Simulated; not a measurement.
# Zn3Se2: a trial structure relaxed

Where does Zn3Se2 go from the start given, anti-tetradymite type (R-3m, No. 166)?

Method: DFT PBE, scalar-relativistic, plane waves, PAW.

## 1. The system as given

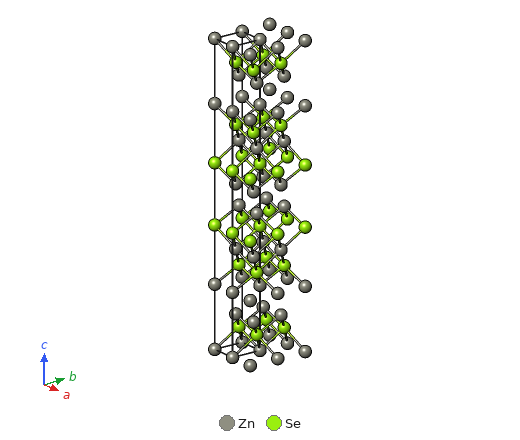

The starting structure, seen slightly off an axis (zinc grey, selenium green). 2×2×1 cells are drawn. Atoms on the faces are drawn again on the opposite ones. The cell drawn here is the conventional one.

As a file:

```
CELL_PARAMETERS angstrom
1.81377 1.04718 8.40773
-1.81377 1.04718 8.40773
0.00000 -2.09436 8.40773
ATOMIC_POSITIONS crystal
Zn 0.00000 0.00000 0.00000
Zn 0.20950 0.20950 0.20950
Zn 0.79050 0.79050 0.79050
Se 0.40000 0.40000 0.40000
Se 0.60000 0.60000 0.60000
```

## 2. Probe: one point at the start

The input, input.yaml:

```yaml
crystal:
  lattice:
    - [1.8137670065, 1.0471788694, 8.4077301186]
    - [-1.8137670065, 1.0471788694, 8.4077301186]
    - [0.0, -2.0943577388, 8.4077301186]
  atoms:
    - { symbol: Zn, position: [0.0, 0.0, 0.0] }
    - { symbol: Zn, position: [0.2095, 0.2095, 0.2095] }
    - { symbol: Zn, position: [0.7905, 0.7905, 0.7905] }
    - { symbol: Se, position: [0.4, 0.4, 0.4] }
    - { symbol: Se, position: [0.6, 0.6, 0.6] }
basis:
  ecutwfc: 420
kpoints:
  mp_grid: { grid: [6, 6, 6] }
hamiltonian:
  xc: pbe
scf:
  occupations: { method: gaussian, width: 0.1 }
  lower_state_search: "off"
output:
  forces: true
  stress: true
  eigenvalues: true
```

Run with:

```sh
$ dft run input.yaml --threads 1 --pin off --max-ram 2560MiB --backend cpu --events-out ev --progress --plain --runs-dir out
```

Standard output (excerpt; [...] marks lines left out):

```text
Warning: RAYON_NUM_THREADS=1 ignored (pool sized by the plan → 1); use --threads N
[...]
Pseudopotentials: kind: paw
Pseudopotential: Zn, paw, valence charge 12, recommended cutoff 420 eV (normal), Zn.paw
Pseudopotential: Se, paw, valence charge 16, recommended cutoff 420 eV (normal), Se.paw
Functional definition: PBE
[...]
Crystal: 5 atoms, lattice volume = 95.815 Å³
Basis set: ecut = 420 eV, 1829 PW (Γ), FFT grids on a1−a3, a2−a3, a3, exchange–correlation on 50×50×120 points (8 copies of the dense FFT grid, shifted against one another)
Bands: 41, of which v1, the nominal top of the filled ones, is band 34 counted from 1 (33 counted from 0)
Symmetry: 12 space group operations
[...]
SCF converged after 9 iterations
Free energy (F): -20896.258992 eV
[...]
E sigma→0 (E₀):  -20896.255974 eV
Entropy (-TS):   -0.006037 eV (-1.207 meV/atom)
Fermi energy:    9.157791 eV
[...]
--- Forces (eV/Å), atoms counted from 1 ---
  atom   1  Zn    -0.00000000     0.00000000    -0.00000000
  atom   2  Zn    -0.00000000     0.00000000    -0.69888851
  atom   3  Zn     0.00000000    -0.00000000     0.69888851
  atom   4  Se    -0.00000000     0.00000000    -0.50115994
  atom   5  Se     0.00000000     0.00000000     0.50115994
[...]
--- Stress (GPa, compression-positive) ---
        4.859900      -0.000000       0.000000
       -0.000000       4.859900      -0.000000
        0.000000      -0.000000      -1.632724
  P = ⅓ Tr σ = 2.6957 GPa (26.957 kbar)
--- Band table (eV; the first three rows and the last of 32) ---
[...]
```

Run time: 9.3 s. Hardware: 1 thread of Arm Neoverse V1, shared host; peak memory 0.4 GiB.

Read-out: pressure 2.7 GPa, largest force 0.70 eV/Å, gap on this mesh none (metal). With stress or forces this large, a rough relaxation on a coarse mesh goes ahead of the careful one.

(Continued in part 2 of 3.)
